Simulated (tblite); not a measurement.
# Frequency calculation of CH2AlN

System: CH2AlN.
Method: GFN2-xTB harmonic vibrations, gas phase (tblite 0.8.0).

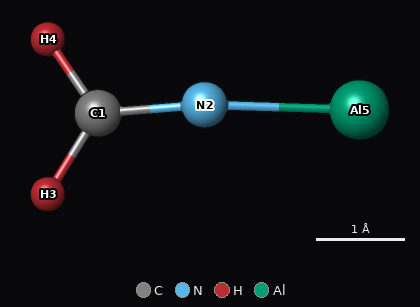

The structure (ball-and-stick view, seen at an oblique angle; atoms are numbered from 1 in the order of the input). Sticks mark near contacts.

### Input file
```
{"job": {"kind": "ir", "xc": "GFN2-xTB", "basis": "xTB"}, "charge": 0, "multiplicity": 1}
C      0.051312    -0.024029    -0.012532
N      1.266410    -0.281792     0.162488
H     -0.692088    -0.801062    -0.217168
H     -0.351635     0.991272     0.059546
Al     2.976203    -0.544200    -0.241020
```

The first line tells a small driver script what to run in tblite; the rest is the geometry in Å.

Run as:
```bash
OMP_NUM_THREADS=1 python <driver script> task.json out
```

### Output
```
mode    cm-1     km/mol
  1     153.3     24.76
  2     263.4      8.06
  3     666.6     33.71
  4     985.7      2.66
  5    1128.2     12.67
  6    1461.1      1.94
  7    1706.9     63.67
  8    2841.9    108.03
  9    2884.0     76.61
ZPE 72.321  H(298)-E 85.653  G(298)-E 5.484 kJ/mol  S 268.89 J/(mol K)
```

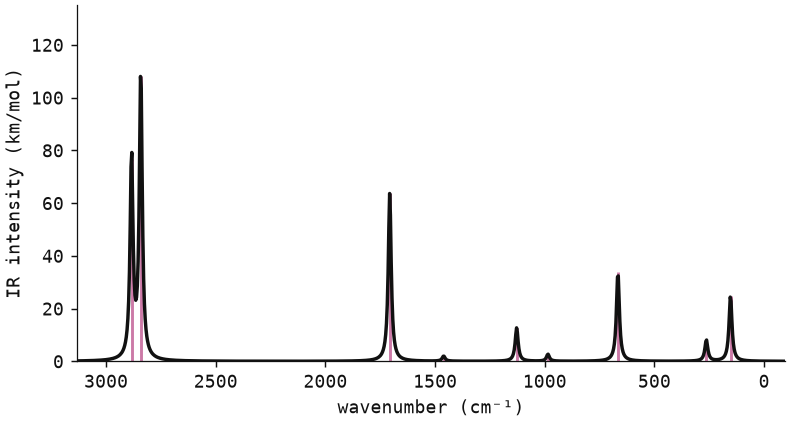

Harmonic infrared spectrum, unscaled: sticks (degenerate modes added up, dark ones marked on the axis) with a Lorentzian envelope of 16 cm⁻¹ full width, scaled to the tallest stick. 9 modes from 153 to 2884 cm⁻¹, none imaginary. The strongest line is at 2842 cm⁻¹ (108 km/mol). All modes, in cm⁻¹ (km/mol): 153 (25), 263 (8.1), 667 (34), 986 (2.7), 1128 (12.7), 1461 (1.9), 1707 (64), 2842 (108), 2884 (77).

### Results in brief

- outcome: converged
- total energy: −192.3112 eV
- zero-point energy: 17.2850 kcal/mol
- hardware: 1 CPU thread, shared host
- peak memory: 0.36 GiB

Cost: a run of the GFN2-xTB harmonic vibrations calculation behind this (5 atoms in its input) took 0.1 s of wall time on one thread of Arm Neoverse V1. The machine was shared with other jobs, which can slow a run.
